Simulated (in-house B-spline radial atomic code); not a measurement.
Radial functions of Np LXXXI (Np80+), [Ne] 3s2 3p1. Computed with a B-spline radial code for spherical atoms: non-relativistic Hartree-Fock, average of configuration, point nucleus.

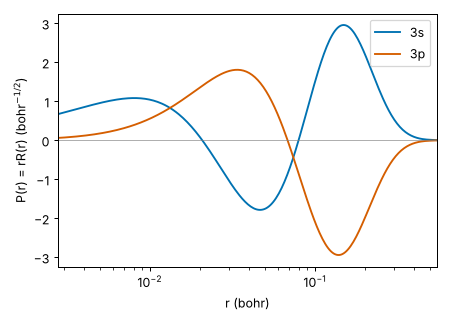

Relativity, left out here, matters for so heavy an element.

Problem. What are the mean radii of the orbitals shown?

Solution. 3s 0.1559, 3p 0.1463 bohr.

The run behind this needed 0.03 s of wall time on one thread (processor not recorded).
